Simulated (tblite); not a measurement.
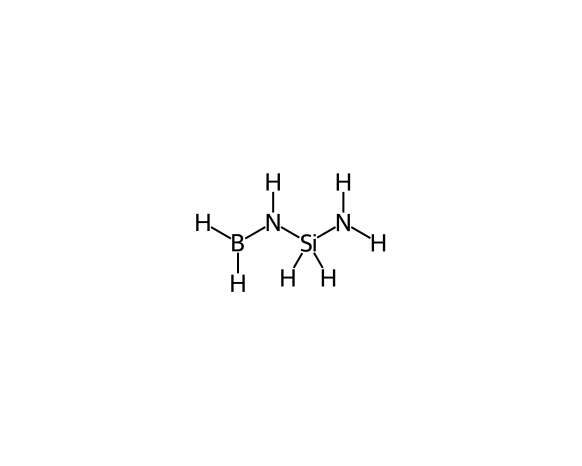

Figure made from data computed with tblite.

Skeletal drawing of a molecule.

Transcribe the drawing into SMILES.

Answer. BN[SiH2]N

Give the formula, hydrogens included.

Answer. BH7N2Si.

An optimisation with GFN2-xTB gave a structure of which point group?

Answer. C1. Other conformers may differ.

Cost: the GFN2-xTB harmonic vibrations run behind this (11 atoms in its input) took 0.18 s on one thread of Arm Neoverse V1, with a peak memory of 0.18 GiB. The host was shared with other jobs, which can slow a run.
